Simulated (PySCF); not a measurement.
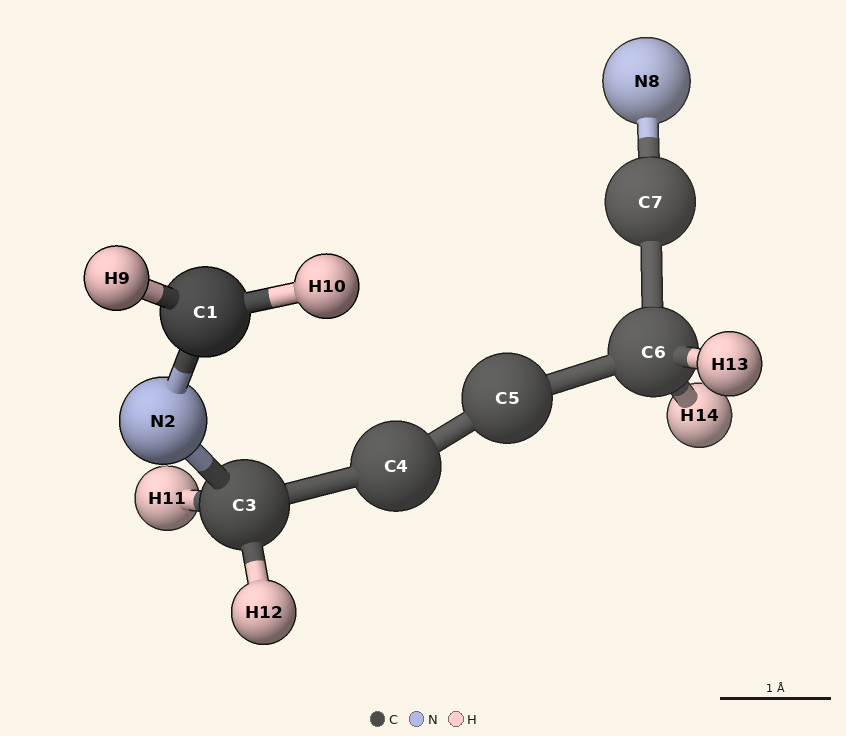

Atoms carry their numbers in the input. Geometry: a distorted geometry made from a computed GFN2-xTB structure, not a minimum.

What are the angles C1–N2–C3, N2–C1–H10, N2–C3–C4, N2–C3–H11, N2–C3–H12, C3–C4–C5, C4–C3–H11, C4–C3–H12, C4–C5–C6, C5–C6–C7, C5–C6–H13, C7–C6–H13?

| angle | degrees |
| --- | --- |
| C1–N2–C3 | 128.6 |
| N2–C1–H10 | 125.1 |
| N2–C3–C4 | 123.4 |
| N2–C3–H11 | 97.8 |
| N2–C3–H12 | 112.6 |
| C3–C4–C5 | 160.1 |
| C4–C3–H11 | 110.1 |
| C4–C3–H12 | 99.4 |
| C4–C5–C6 | 164.3 |
| C5–C6–C7 | 109.7 |
| C5–C6–H13 | 111.8 |
| C7–C6–H13 | 110.1 |

Timing: the PBE0/pcSseg-1 NMR shielding run behind this (14 atoms in its input) took 24 s (wall time) on one thread (processor not recorded).
